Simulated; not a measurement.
**InAs: density, localisation and related maps**

Input

```
crystal:
  lattice:
    - [4.284, 0.0, 0.0]
    - [-2.142, 3.7100528298, 0.0]
    - [0.0, 0.0, 7.0]
  atoms:
    - { symbol: In, position: [0.3333333333, 0.6666666667, -0.0001432649] }
    - { symbol: In, position: [0.6666666667, 0.3333333333, 0.4998567351] }
    - { symbol: As, position: [0.3333333333, 0.6666666667, 0.3751432649] }
    - { symbol: As, position: [0.6666666667, 0.3333333333, 0.8751432649] }
scf:
  occupations: { method: gaussian, width: 0.01 }
output:
  eigenvalues: true
  write_density: true
  write_potential: true
  elf: true
  volumetric_format: npy
hamiltonian:
  xc: hse06
kpoints:
  mp_grid: { grid: [6, 6, 4] }
```

Launched as:

```sh
dft run input.yaml --threads 8 --pin off --max-ram 16384MiB --backend cpu --events-out ev --progress --plain --runs-dir out
```

Below, planes, directions and counts refer to the conventional cell (a = 4.28 Å, b = 4.28 Å, c = 7.00 Å, α = 90.00°, β = 90.00°, γ = 120.00°).

Space group P6₃mc; a generated structure, not necessarily the stable one.

All numbers below come from DFT HSE06, scalar-relativistic, plane waves, PAW.

Core electrons are frozen (PAW), and the valence fields are smoothed inside the atomic spheres.

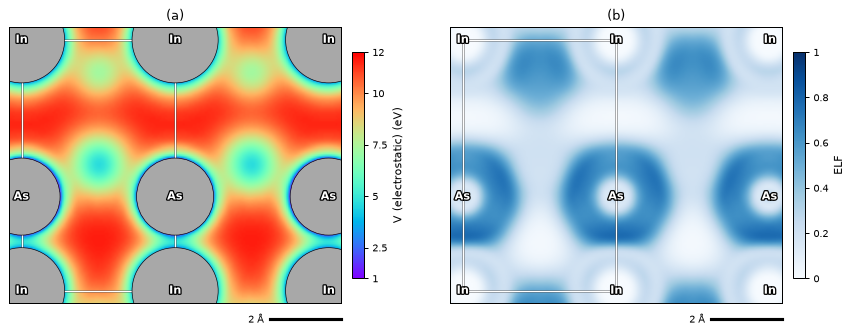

Figure 1. (a) electrostatic potential energy of an electron; (b) ELF on the (010) plane of the conventional cell. Grey discs cover the atomic cores in the potential map.

**Describe what can be read from this map.**

- Atoms in the plane: In and As.
- In–As (2.63 Å): the ELF peaks at about 0.75 between the atoms (localised, covalent bonding).
- Outside the cores the potential energy rises away from the atoms and is highest about 2.4 Å from the nearest atoms; its zero is arbitrary.

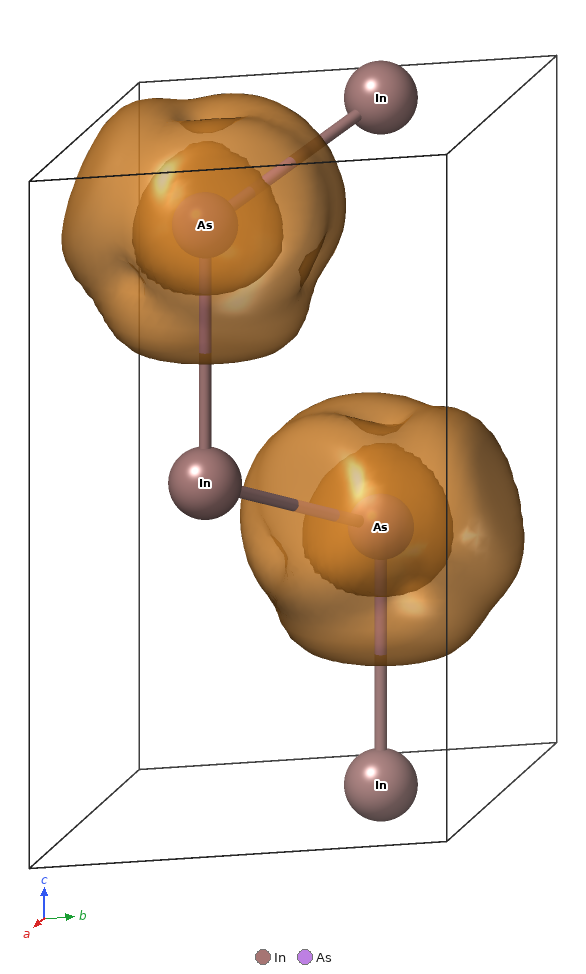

Figure 2. Isosurface of the electron localisation function at 0.6 (orange), seen slightly off an axis. Only the valence region is drawn (cores and ρ < 0.01 e/Å³ removed). Sticks mark near contacts.

**Where are the electrons localised?**

The ELF exceeds this value in two regions wrapped around As (the valence shell of each), counted in one cell of 4 atoms. Regions shared between cells count once. Profiles from the grid: In–As (2.62 Å): the ELF peaks at about 0.75 between the atoms; a shared electron pair.

**Metal or insulator at this level of theory?**

It is gapped, with a Kohn–Sham gap of 0.56 eV on the k-point mesh (the band edges may lie off the mesh, which would make the gap smaller).

Run time: the HSE06 single point behind this (4 atoms in its input) took 28 s (wall time) on 8 threads of Arm Neoverse N1, with a peak memory of 3.5 GiB. The host was shared with other jobs. The program was a development build.
